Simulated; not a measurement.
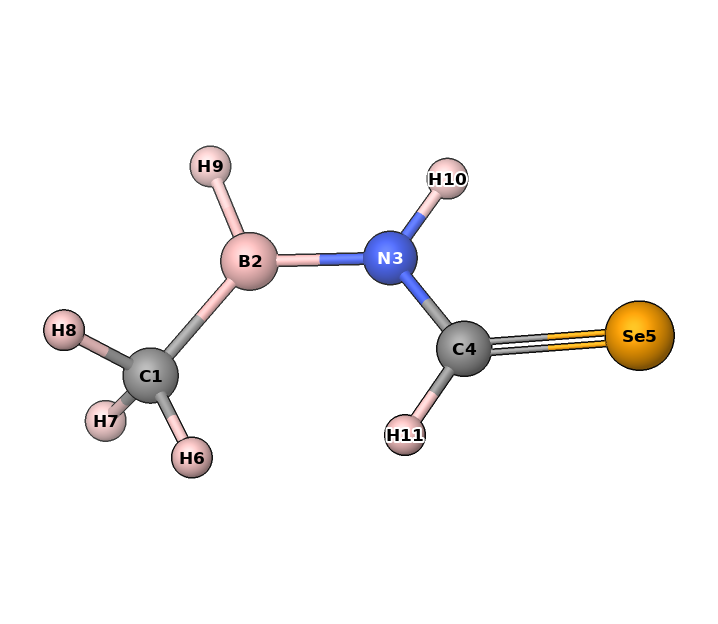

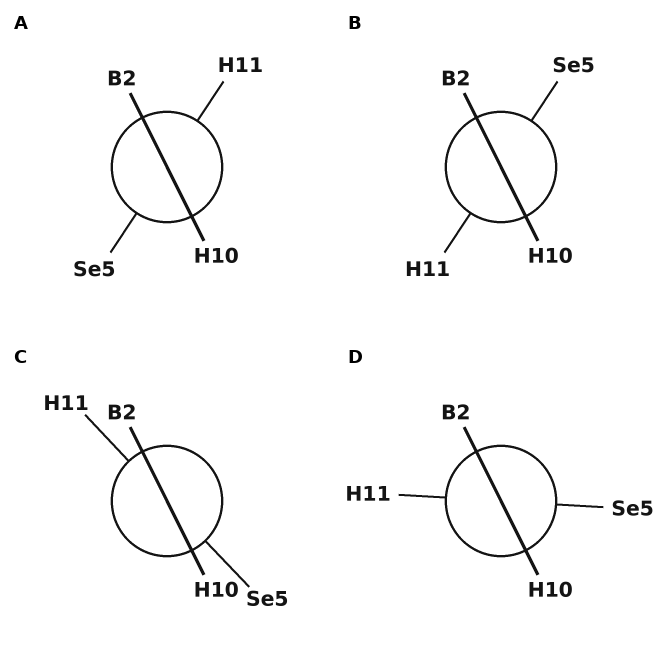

Atoms fade into the background with distance from the viewer. Bonds that would overlap in a projection are set slightly apart. Computed geometry: PBE-D4/def2-SVP optimisation. No frequency run is at hand to confirm it as a minimum.

**Which Newman projection shows the view along N3–C4, with N3 in front?**

C. The torsion angle B2–N3–C4–Se5 is 180°, antiperiplanar (anti).

Run time: a run of the calculation behind this (11 atoms in its input) took 33 s (wall time) on 4 threads of Arm Neoverse V2. The host was shared, so the time is rough. The program was a development build.
